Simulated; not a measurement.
## Run report: TaNH$_{4}$F$_{4}$, molecular dynamics (part 1 of 2)

System: TaNH$_{4}$F$_{4}$.
Method: RKS PBE0/def2-SVP.

It belongs to a series of runs on one base structure; here: dynamics from the highest image of the converged band. Figures and captions count atoms from 1; the log counts them from 0 in places.

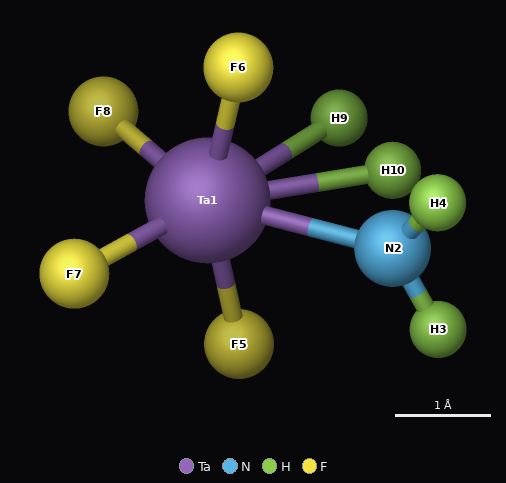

*The input geometry (ball-and-stick view, seen at a tilt; atoms are numbered from 1 in the order of the input). Sticks mark near contacts.*

Bond lengths as drawn: F–Ta 1.87 to 1.88 Å, H–N 1.02 Å, H–Ta 1.97 to 2.01 Å and N–Ta 2.12 Å.

Input:
```yaml
crystal:
  periodic: [false, false, false]
  atoms:
    - { symbol: Ta, position_ang: [0.086656, -0.133327, 0.117551] }
    - { symbol: "N", position_ang: [2.194703, 0.014521, 0.217469] }
    - { symbol: H, position_ang: [2.697236, 0.264416, 1.066443] }
    - { symbol: H, position_ang: [2.791038, 0.026881, -0.607092] }
    - { symbol: F, position_ang: [0.320729, 0.105946, 1.967783] }
    - { symbol: F, position_ang: [0.531402, -0.4103, -1.688386] }
    - { symbol: F, position_ang: [-0.821761, 1.484239, -0.162027] }
    - { symbol: F, position_ang: [-1.449289, -1.204399, 0.178755] }
    - { symbol: H, position_ang: [0.92587, -1.892539, 0.415181] }
    - { symbol: H, position_ang: [1.752017, -1.23574, 0.369623] }
basis:
  gaussian: { orbitals: def2-SVP }
hamiltonian:
  xc: pbe0
md:
  timestep: 0.5
  n_steps: 107
  ensemble: nve
  temperature: 100.0
  initial_velocities: maxwell_boltzmann
  seed: 3847
```

Machine: 4 threads of AMD EPYC 7571, 12 GiB of memory available, shared host.

Launched with:
```bash
dft run input.yaml --threads 4 --pin off --max-ram 5120MiB --backend cpu --events-out ev --progress --plain --runs-dir out
```

The program's output:
```
Engine: dft, x86_64-unknown-linux-gnu
Functional definition: PBE0
  parameter a = 0.25
  parameter kappa = 0.804
  parameter beta = 0.06672455060314922
  exchange = (1 - a)*pbe_x(kappa = kappa, mu = beta*pi^2/3) + a*exact_x
  correlation = pbe_c(beta = beta)
1287 factors; integrals over basis functions are off by at most 3.0e-4 eV
mean field evaluation 1: about -13948.3763 eV, gradient 7.8e1 eV
mean field evaluation 2: about -13907.3490 eV, gradient 1.7e2 eV
mean field evaluation 4: about -13958.8574 eV, gradient 7.4e0 eV
mean field evaluation 8: about -13959.0314 eV, gradient 3.1e-1 eV
mean field evaluation 16: about -13959.0316 eV, gradient 5.2e-5 eV
mean field -13959.03159555 eV, -512.9849493649 hartree, gradient 5.2e-5 eV, S^2 0.000000; 0 other end points of the search recorded, 0 dependent functions left out
the calculation of the forces begins
reference -13959.03164658 eV, -512.9849512402 hartree; 30, 30 occupied and 92, 92 virtual orbitals, 1287 factors
md step     0: t =     0.00 fs  T =   100.0 K  F+E_penalty+E_count = -13959.03159555 eV  E_kin = 0.103408 eV  conserved = -13958.92818755 eV  (28 SCF iters)
these checks for a lower state are left out or cut short: starts, cluster_reference, orbital_swaps, neighbouring_geometries, increment
1287 factors; integrals over basis functions are off by at most 3.0e-4 eV
mean field -13959.03059402 eV, -512.9849125594 hartree, gradient 2.0e-5 eV, S^2 0.000000; 0 other end points of the search recorded, 0 dependent functions left out
the calculation of the forces begins
reference -13959.03064506 eV, -512.9849144350 hartree; 30, 30 occupied and 92, 92 virtual orbitals, 1287 factors
md step     1: t =     0.50 fs  T =    99.1 K  F+E_penalty+E_count = -13959.03059402 eV  E_kin = 0.102429 eV  conserved = -13958.92816476 eV  (33 SCF iters)
[... from here on the SCF iterations and repeated set-up lines of each step are left out, up to the last step ...]
md step     2: t =     1.00 fs  T =    96.6 K  F+E_penalty+E_count = -13959.02795054 eV  E_kin = 0.099848 eV  conserved = -13958.92810232 eV  (33 SCF iters)
md step     3: t =     1.50 fs  T =    93.4 K  F+E_penalty+E_count = -13959.02463656 eV  E_kin = 0.096608 eV  conserved = -13958.92802884 eV  (33 SCF iters)
md step     4: t =     2.00 fs  T =    90.7 K  F+E_penalty+E_count = -13959.02178835 eV  E_kin = 0.093808 eV  conserved = -13958.92798046 eV  (33 SCF iters)
md step     5: t =     2.50 fs  T =    89.1 K  F+E_penalty+E_count = -13959.02015318 eV  E_kin = 0.092172 eV  conserved = -13958.92798096 eV  (33 SCF iters)
md step     6: t =     3.00 fs  T =    88.7 K  F+E_penalty+E_count = -13959.01972865 eV  E_kin = 0.091701 eV  conserved = -13958.92802717 eV  (33 SCF iters)
md step     7: t =     3.50 fs  T =    88.7 K  F+E_penalty+E_count = -13959.01980731 eV  E_kin = 0.091716 eV  conserved = -13958.92809180 eV  (33 SCF iters)
md step     8: t =     4.00 fs  T =    88.2 K  F+E_penalty+E_count = -13959.01939224 eV  E_kin = 0.091253 eV  conserved = -13958.92813971 eV  (33 SCF iters)
md step     9: t =     4.50 fs  T =    86.6 K  F+E_penalty+E_count = -13959.01773639 eV  E_kin = 0.089589 eV  conserved = -13958.92814689 eV  (33 SCF iters)
md step    10: t =     5.00 fs  T =    83.8 K  F+E_penalty+E_count = -13959.01471752 eV  E_kin = 0.086607 eV  conserved = -13958.92811059 eV  (33 SCF iters)
md step    11: t =     5.50 fs  T =    80.1 K  F+E_penalty+E_count = -13959.01089102 eV  E_kin = 0.082844 eV  conserved = -13958.92804696 eV  (33 SCF iters)
md step    12: t =     6.00 fs  T =    76.7 K  F+E_penalty+E_count = -13959.00724413 eV  E_kin = 0.079262 eV  conserved = -13958.92798183 eV  (33 SCF iters)
md step    13: t =     6.50 fs  T =    74.3 K  F+E_penalty+E_count = -13959.00479362 eV  E_kin = 0.076854 eV  conserved = -13958.92793978 eV  (33 SCF iters)
md step    14: t =     7.00 fs  T =    73.8 K  F+E_penalty+E_count = -13959.00419942 eV  E_kin = 0.076264 eV  conserved = -13958.92793534 eV  (33 SCF iters)
md step    15: t =     7.50 fs  T =    75.0 K  F+E_penalty+E_count = -13959.00553403 eV  E_kin = 0.077566 eV  conserved = -13958.92796849 eV  (33 SCF iters)
md step    16: t =     8.00 fs  T =    77.6 K  F+E_penalty+E_count = -13959.00828254 eV  E_kin = 0.080258 eV  conserved = -13958.92802486 eV  (32 SCF iters)
md step    17: t =     8.50 fs  T =    80.7 K  F+E_penalty+E_count = -13959.01157269 eV  E_kin = 0.083493 eV  conserved = -13958.92807985 eV  (31 SCF iters)
md step    18: t =     9.00 fs  T =    83.6 K  F+E_penalty+E_count = -13959.01456262 eV  E_kin = 0.086455 eV  conserved = -13958.92810753 eV  (33 SCF iters)
md step    19: t =     9.50 fs  T =    85.8 K  F+E_penalty+E_count = -13959.01684687 eV  E_kin = 0.088756 eV  conserved = -13958.92809131 eV  (33 SCF iters)
md step    20: t =    10.00 fs  T =    87.7 K  F+E_penalty+E_count = -13959.01870897 eV  E_kin = 0.090675 eV  conserved = -13958.92803409 eV  (33 SCF iters)
md step    21: t =    10.50 fs  T =    90.0 K  F+E_penalty+E_count = -13959.02107322 eV  E_kin = 0.093114 eV  conserved = -13958.92795918 eV  (33 SCF iters)
md step    22: t =    11.00 fs  T =    94.0 K  F+E_penalty+E_count = -13959.02513233 eV  E_kin = 0.097230 eV  conserved = -13958.92790279 eV  (33 SCF iters)
md step    23: t =    11.50 fs  T =   100.5 K  F+E_penalty+E_count = -13959.03179596 eV  E_kin = 0.103902 eV  conserved = -13958.92789384 eV  (32 SCF iters)
md step    24: t =    12.00 fs  T =   109.6 K  F+E_penalty+E_count = -13959.04125301 eV  E_kin = 0.113316 eV  conserved = -13958.92793704 eV  (32 SCF iters)
md step    25: t =    12.50 fs  T =   120.8 K  F+E_penalty+E_count = -13959.05290352 eV  E_kin = 0.124894 eV  conserved = -13958.92800963 eV  (32 SCF iters)
md step    26: t =    13.00 fs  T =   133.1 K  F+E_penalty+E_count = -13959.06570712 eV  E_kin = 0.137632 eV  conserved = -13958.92807475 eV  (32 SCF iters)
md step    27: t =    13.50 fs  T =   145.7 K  F+E_penalty+E_count = -13959.07874827 eV  E_kin = 0.150647 eV  conserved = -13958.92810135 eV  (32 SCF iters)
md step    28: t =    14.00 fs  T =   158.2 K  F+E_penalty+E_count = -13959.09171481 eV  E_kin = 0.163636 eV  conserved = -13958.92807876 eV  (32 SCF iters)
md step    29: t =    14.50 fs  T =   171.2 K  F+E_penalty+E_count = -13959.10506902 eV  E_kin = 0.177051 eV  conserved = -13958.92801794 eV  (33 SCF iters)
md step    30: t =    15.00 fs  T =   185.6 K  F+E_penalty+E_count = -13959.11987324 eV  E_kin = 0.191928 eV  conserved = -13958.92794493 eV  (33 SCF iters)
md step    31: t =    15.50 fs  T =   202.6 K  F+E_penalty+E_count = -13959.13737282 eV  E_kin = 0.209483 eV  conserved = -13958.92789026 eV  (33 SCF iters)
md step    32: t =    16.00 fs  T =   223.0 K  F+E_penalty+E_count = -13959.15850556 eV  E_kin = 0.230626 eV  conserved = -13958.92787915 eV  (33 SCF iters)
md step    33: t =    16.50 fs  T =   247.2 K  F+E_penalty+E_count = -13959.18350305 eV  E_kin = 0.255581 eV  conserved = -13958.92792230 eV  (33 SCF iters)
md step    34: t =    17.00 fs  T =   274.4 K  F+E_penalty+E_count = -13959.21172306 eV  E_kin = 0.283712 eV  conserved = -13958.92801094 eV  (33 SCF iters)
md step    35: t =    17.50 fs  T =   303.3 K  F+E_penalty+E_count = -13959.24179122 eV  E_kin = 0.313673 eV  conserved = -13958.92811787 eV  (33 SCF iters)
md step    36: t =    18.00 fs  T =   332.5 K  F+E_penalty+E_count = -13959.27203697 eV  E_kin = 0.343832 eV  conserved = -13958.92820519 eV  (31 SCF iters)
md step    37: t =    18.50 fs  T =   360.6 K  F+E_penalty+E_count = -13959.30108666 eV  E_kin = 0.372846 eV  conserved = -13958.92824081 eV  (34 SCF iters)
md step    38: t =    19.00 fs  T =   387.0 K  F+E_penalty+E_count = -13959.32836580 eV  E_kin = 0.400152 eV  conserved = -13958.92821394 eV  (34 SCF iters)
md step    39: t =    19.50 fs  T =   412.1 K  F+E_penalty+E_count = -13959.35426048 eV  E_kin = 0.426117 eV  conserved = -13958.92814387 eV  (34 SCF iters)
md step    40: t =    20.00 fs  T =   436.9 K  F+E_penalty+E_count = -13959.37981744 eV  E_kin = 0.451744 eV  conserved = -13958.92807303 eV  (34 SCF iters)
md step    41: t =    20.50 fs  T =   462.3 K  F+E_penalty+E_count = -13959.40609849 eV  E_kin = 0.478054 eV  conserved = -13958.92804482 eV  (33 SCF iters)
md step    42: t =    21.00 fs  T =   488.8 K  F+E_penalty+E_count = -13959.43351564 eV  E_kin = 0.505434 eV  conserved = -13958.92808134 eV  (33 SCF iters)
md step    43: t =    21.50 fs  T =   515.7 K  F+E_penalty+E_count = -13959.46149463 eV  E_kin = 0.533323 eV  conserved = -13958.92817173 eV  (33 SCF iters)
md step    44: t =    22.00 fs  T =   541.9 K  F+E_penalty+E_count = -13959.48863909 eV  E_kin = 0.560359 eV  conserved = -13958.92828022 eV  (33 SCF iters)
md step    45: t =    22.50 fs  T =   565.7 K  F+E_penalty+E_count = -13959.51329178 eV  E_kin = 0.584930 eV  conserved = -13958.92836171 eV  (33 SCF iters)
md step    46: t =    23.00 fs  T =   585.9 K  F+E_penalty+E_count = -13959.53423045 eV  E_kin = 0.605849 eV  conserved = -13958.92838171 eV  (33 SCF iters)
md step    47: t =    23.50 fs  T =   602.3 K  F+E_penalty+E_count = -13959.55120306 eV  E_kin = 0.622874 eV  conserved = -13958.92832897 eV  (33 SCF iters)
md step    48: t =    24.00 fs  T =   615.9 K  F+E_penalty+E_count = -13959.56508627 eV  E_kin = 0.636862 eV  conserved = -13958.92822396 eV  (32 SCF iters)
md step    49: t =    24.50 fs  T =   628.0 K  F+E_penalty+E_count = -13959.57754329 eV  E_kin = 0.649427 eV  conserved = -13958.92811659 eV  (33 SCF iters)
md step    50: t =    25.00 fs  T =   640.3 K  F+E_penalty+E_count = -13959.59023622 eV  E_kin = 0.662171 eV  conserved = -13958.92806572 eV  (33 SCF iters)
md step    51: t =    25.50 fs  T =   653.5 K  F+E_penalty+E_count = -13959.60392512 eV  E_kin = 0.675821 eV  conserved = -13958.92810406 eV  (32 SCF iters)
md step    52: t =    26.00 fs  T =   667.0 K  F+E_penalty+E_count = -13959.61798370 eV  E_kin = 0.689771 eV  conserved = -13958.92821273 eV  (33 SCF iters)
md step    53: t =    26.50 fs  T =   679.2 K  F+E_penalty+E_count = -13959.63069997 eV  E_kin = 0.702369 eV  conserved = -13958.92833075 eV  (33 SCF iters)
md step    54: t =    27.00 fs  T =   688.4 K  F+E_penalty+E_count = -13959.64021982 eV  E_kin = 0.711828 eV  conserved = -13958.92839187 eV  (33 SCF iters)
md step    55: t =    27.50 fs  T =   693.6 K  F+E_penalty+E_count = -13959.64556720 eV  E_kin = 0.717204 eV  conserved = -13958.92836291 eV  (31 SCF iters)
md step    56: t =    28.00 fs  T =   695.2 K  F+E_penalty+E_count = -13959.64716573 eV  E_kin = 0.718908 eV  conserved = -13958.92825747 eV  (33 SCF iters)
md step    57: t =    28.50 fs  T =   694.8 K  F+E_penalty+E_count = -13959.64663399 eV  E_kin = 0.718508 eV  conserved = -13958.92812573 eV  (33 SCF iters)
md step    58: t =    29.00 fs  T =   694.3 K  F+E_penalty+E_count = -13959.64600129 eV  E_kin = 0.717971 eV  conserved = -13958.92803054 eV  (32 SCF iters)
md step    59: t =    29.50 fs  T =   695.0 K  F+E_penalty+E_count = -13959.64672545 eV  E_kin = 0.718707 eV  conserved = -13958.92801828 eV  (32 SCF iters)
md step    60: t =    30.00 fs  T =   697.1 K  F+E_penalty+E_count = -13959.64897596 eV  E_kin = 0.720882 eV  conserved = -13958.92809423 eV  (33 SCF iters)
md step    61: t =    30.50 fs  T =   699.5 K  F+E_penalty+E_count = -13959.65156057 eV  E_kin = 0.723345 eV  conserved = -13958.92821586 eV  (33 SCF iters)
md step    62: t =    31.00 fs  T =   700.4 K  F+E_penalty+E_count = -13959.65258884 eV  E_kin = 0.724277 eV  conserved = -13958.92831212 eV  (33 SCF iters)
md step    63: t =    31.50 fs  T =   698.4 K  F+E_penalty+E_count = -13959.65056250 eV  E_kin = 0.722239 eV  conserved = -13958.92832381 eV  (32 SCF iters)
md step    64: t =    32.00 fs  T =   693.4 K  F+E_penalty+E_count = -13959.64527106 eV  E_kin = 0.717028 eV  conserved = -13958.92824293 eV  (33 SCF iters)
md step    65: t =    32.50 fs  T =   686.4 K  F+E_penalty+E_count = -13959.63790869 eV  E_kin = 0.709787 eV  conserved = -13958.92812137 eV  (33 SCF iters)
md step    66: t =    33.00 fs  T =   679.1 K  F+E_penalty+E_count = -13959.63030019 eV  E_kin = 0.702266 eV  conserved = -13958.92803395 eV  (32 SCF iters)
md step    67: t =    33.50 fs  T =   672.8 K  F+E_penalty+E_count = -13959.62377721 eV  E_kin = 0.695753 eV  conserved = -13958.92802457 eV  (32 SCF iters)
md step    68: t =    34.00 fs  T =   667.7 K  F+E_penalty+E_count = -13959.61851174 eV  E_kin = 0.690432 eV  conserved = -13958.92807963 eV  (32 SCF iters)
md step    69: t =    34.50 fs  T =   663.0 K  F+E_penalty+E_count = -13959.61370487 eV  E_kin = 0.685556 eV  conserved = -13958.92814880 eV  (32 SCF iters)
md step    70: t =    35.00 fs  T =   657.7 K  F+E_penalty+E_count = -13959.60832918 eV  E_kin = 0.680141 eV  conserved = -13958.92818791 eV  (33 SCF iters)
md step    71: t =    35.50 fs  T =   651.4 K  F+E_penalty+E_count = -13959.60180500 eV  E_kin = 0.673622 eV  conserved = -13958.92818257 eV  (32 SCF iters)
md step    72: t =    36.00 fs  T =   644.1 K  F+E_penalty+E_count = -13959.59424270 eV  E_kin = 0.666099 eV  conserved = -13958.92814341 eV  (32 SCF iters)
md step    73: t =    36.50 fs  T =   636.5 K  F+E_penalty+E_count = -13959.58628835 eV  E_kin = 0.658197 eV  conserved = -13958.92809108 eV  (32 SCF iters)
md step    74: t =    37.00 fs  T =   629.3 K  F+E_penalty+E_count = -13959.57879476 eV  E_kin = 0.650750 eV  conserved = -13958.92804506 eV  (32 SCF iters)
md step    75: t =    37.50 fs  T =   623.2 K  F+E_penalty+E_count = -13959.57249975 eV  E_kin = 0.644481 eV  conserved = -13958.92801913 eV  (30 SCF iters)
md step    76: t =    38.00 fs  T =   618.7 K  F+E_penalty+E_count = -13959.56780079 eV  E_kin = 0.639782 eV  conserved = -13958.92801847 eV  (32 SCF iters)
md step    77: t =    38.50 fs  T =   615.7 K  F+E_penalty+E_count = -13959.56468433 eV  E_kin = 0.636649 eV  conserved = -13958.92803488 eV  (33 SCF iters)
md step    78: t =    39.00 fs  T =   613.9 K  F+E_penalty+E_count = -13959.56286203 eV  E_kin = 0.634813 eV  conserved = -13958.92804905 eV  (32 SCF iters)
md step    79: t =    39.50 fs  T =   613.1 K  F+E_penalty+E_count = -13959.56206534 eV  E_kin = 0.634019 eV  conserved = -13958.92804585 eV  (32 SCF iters)
md step    80: t =    40.00 fs  T =   613.3 K  F+E_penalty+E_count = -13959.56227697 eV  E_kin = 0.634247 eV  conserved = -13958.92803014 eV  (33 SCF iters)
md step    81: t =    40.50 fs  T =   614.7 K  F+E_penalty+E_count = -13959.56366508 eV  E_kin = 0.635640 eV  conserved = -13958.92802495 eV  (33 SCF iters)
md step    82: t =    41.00 fs  T =   617.2 K  F+E_penalty+E_count = -13959.56626289 eV  E_kin = 0.638218 eV  conserved = -13958.92804523 eV  (33 SCF iters)
md step    83: t =    41.50 fs  T =   620.5 K  F+E_penalty+E_count = -13959.56976614 eV  E_kin = 0.641689 eV  conserved = -13958.92807745 eV  (32 SCF iters)
md step    84: t =    42.00 fs  T =   624.4 K  F+E_penalty+E_count = -13959.57374008 eV  E_kin = 0.645645 eV  conserved = -13958.92809468 eV  (32 SCF iters)
md step    85: t =    42.50 fs  T =   628.6 K  F+E_penalty+E_count = -13959.57804785 eV  E_kin = 0.649976 eV  conserved = -13958.92807217 eV  (32 SCF iters)
md step    86: t =    43.00 fs  T =   633.5 K  F+E_penalty+E_count = -13959.58311444 eV  E_kin = 0.655088 eV  conserved = -13958.92802673 eV  (33 SCF iters)
md step    87: t =    43.50 fs  T =   639.9 K  F+E_penalty+E_count = -13959.58970675 eV  E_kin = 0.661716 eV  conserved = -13958.92799071 eV  (33 SCF iters)
md step    88: t =    44.00 fs  T =   648.3 K  F+E_penalty+E_count = -13959.59843450 eV  E_kin = 0.670441 eV  conserved = -13958.92799351 eV  (32 SCF iters)
md step    89: t =    44.50 fs  T =   658.8 K  F+E_penalty+E_count = -13959.60928768 eV  E_kin = 0.681243 eV  conserved = -13958.92804435 eV  (32 SCF iters)
md step    90: t =    45.00 fs  T =   670.5 K  F+E_penalty+E_count = -13959.62148677 eV  E_kin = 0.693360 eV  conserved = -13958.92812685 eV  (32 SCF iters)
md step    91: t =    45.50 fs  T =   682.3 K  F+E_penalty+E_count = -13959.63373728 eV  E_kin = 0.705532 eV  conserved = -13958.92820479 eV  (32 SCF iters)
md step    92: t =    46.00 fs  T =   692.9 K  F+E_penalty+E_count = -13959.64479963 eV  E_kin = 0.716563 eV  conserved = -13958.92823681 eV  (33 SCF iters)
md step    93: t =    46.50 fs  T =   702.0 K  F+E_penalty+E_count = -13959.65413145 eV  E_kin = 0.725932 eV  conserved = -13958.92819907 eV  (32 SCF iters)
md step    94: t =    47.00 fs  T =   709.9 K  F+E_penalty+E_count = -13959.66224895 eV  E_kin = 0.734143 eV  conserved = -13958.92810630 eV  (30 SCF iters)
md step    95: t =    47.50 fs  T =   718.0 K  F+E_penalty+E_count = -13959.67049050 eV  E_kin = 0.742476 eV  conserved = -13958.92801493 eV  (32 SCF iters)
md step    96: t =    48.00 fs  T =   727.4 K  F+E_penalty+E_count = -13959.68016098 eV  E_kin = 0.752167 eV  conserved = -13958.92799355 eV  (32 SCF iters)
md step    97: t =    48.50 fs  T =   738.3 K  F+E_penalty+E_count = -13959.69152333 eV  E_kin = 0.763453 eV  conserved = -13958.92807006 eV  (32 SCF iters)
md step    98: t =    49.00 fs  T =   749.6 K  F+E_penalty+E_count = -13959.70339782 eV  E_kin = 0.775194 eV  conserved = -13958.92820406 eV  (31 SCF iters)
md step    99: t =    49.50 fs  T =   759.6 K  F+E_penalty+E_count = -13959.71377474 eV  E_kin = 0.785462 eV  conserved = -13958.92831321 eV  (33 SCF iters)
md step   100: t =    50.00 fs  T =   766.6 K  F+E_penalty+E_count = -13959.72104998 eV  E_kin = 0.792718 eV  conserved = -13958.92833178 eV  (32 SCF iters)
md step   101: t =    50.50 fs  T =   770.5 K  F+E_penalty+E_count = -13959.72500270 eV  E_kin = 0.796748 eV  conserved = -13958.92825457 eV  (33 SCF iters)
md step   102: t =    51.00 fs  T =   772.4 K  F+E_penalty+E_count = -13959.72688325 eV  E_kin = 0.798753 eV  conserved = -13958.92813037 eV  (33 SCF iters)
md step   103: t =    51.50 fs  T =   774.3 K  F+E_penalty+E_count = -13959.72866838 eV  E_kin = 0.800642 eV  conserved = -13958.92802669 eV  (32 SCF iters)
md step   104: t =    52.00 fs  T =   777.5 K  F+E_penalty+E_count = -13959.73200585 eV  E_kin = 0.804011 eV  conserved = -13958.92799452 eV  (32 SCF iters)
md step   105: t =    52.50 fs  T =   782.7 K  F+E_penalty+E_count = -13959.73741063 eV  E_kin = 0.809364 eV  conserved = -13958.92804683 eV  (31 SCF iters)
md step   106: t =    53.00 fs  T =   789.0 K  F+E_penalty+E_count = -13959.74405072 eV  E_kin = 0.815894 eV  conserved = -13958.92815630 eV  (32 SCF iters)
these checks for a lower state are left out or cut short: starts, cluster_reference, orbital_swaps, neighbouring_geometries, increment
1283 factors; integrals over basis functions are off by at most 5.2e-4 eV
mean field evaluation 864: about -13959.7502 eV, gradient 9.2e-4 eV
mean field -13959.75017371 eV, -513.0113566254 hartree, gradient 1.8e-5 eV, S^2 0.000000; 0 other end points of the search recorded, 0 dependent functions left out
the calculation of the forces begins
reference -13959.75022466 eV, -513.0113584978 hartree; 30, 30 occupied and 92, 92 virtual orbitals, 1283 factors
1283 factors; integrals over basis functions are off by at most 5.2e-4 eV
mean field -13959.75017371 eV, -513.0113566254 hartree, gradient 1.8e-5 eV, S^2 0.000000; 1 other end points of the search recorded, 0 dependent functions left out
the calculation of the forces begins
reference -13959.75022466 eV, -513.0113584978 hartree; 30, 30 occupied and 92, 92 virtual orbitals, 1283 factors
md step   107: t =    53.50 fs  T =   794.8 K  F+E_penalty+E_count = -13959.75017371 eV  E_kin = 0.821906 eV  conserved = -13958.92826737 eV  (31 SCF iters)
```
